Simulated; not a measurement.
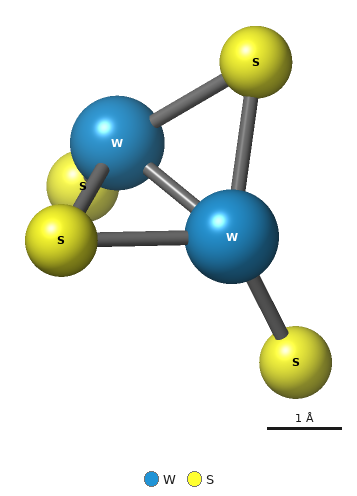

Figure 1. The structure (ball-and-stick view, seen at a tilt). Sticks mark near contacts. Bond lengths as drawn: S–W 2.17 to 2.40 Å and W–W 2.33 Å.

# Run report: W2S4 (charge −1), single-point calculation

W2S4, charge −1, multiplicity 2, set up with UKS HSE06-d3bj/LANL2DZ.

The geometry comes from this level: PBE-D4/def2-SVPD.

The input:
```yaml
crystal:
  periodic: [false, false, false]
  atoms:
    - {symbol: W, position_ang: [1.176053, -0.274895, -0.084568]}
    - {symbol: W, position_ang: [-0.856409, 0.844144, 0.089238]}
    - {symbol: S, position_ang: [1.001503, -2.458550, -0.479962]}
    - {symbol: S, position_ang: [0.485889, 0.606597, 2.032193]}
    - {symbol: S, position_ang: [-2.685309, -0.306500, -0.119281]}
    - {symbol: S, position_ang: [0.778565, 1.633041, -1.476059]}
basis:
  gaussian: {orbitals: LANL2DZ}
total_charge: -1
magnetization: {spin_polarized: true, initial_magnetization: 1}
hamiltonian: {xc: {name: HSE06}, dispersion: d3bj}
scf: {lower_state_search: off}
```

Run on 4 threads of Arm Neoverse V2, 23 GiB of memory available, shared host.

Launch command:
```bash
dft run in.yaml --threads 4 --pin off --events-out ev --progress --plain --max-ram 4787MiB
```

Log:
```
Error: [file] can't be read: No such file or directory (os error 2)
```

Outcome:

```tsv
quantity	value
outcome	refused by the program
```

The input was spoiled on purpose: basis. The program refused the input: “[file] can't be read: No such file or directory (os error 2)”

The run behind this (6 atoms in its input) lasted 0.05 s of wall time on 4 threads of Arm Neoverse V2. The machine was shared with other jobs. The program was a development build.
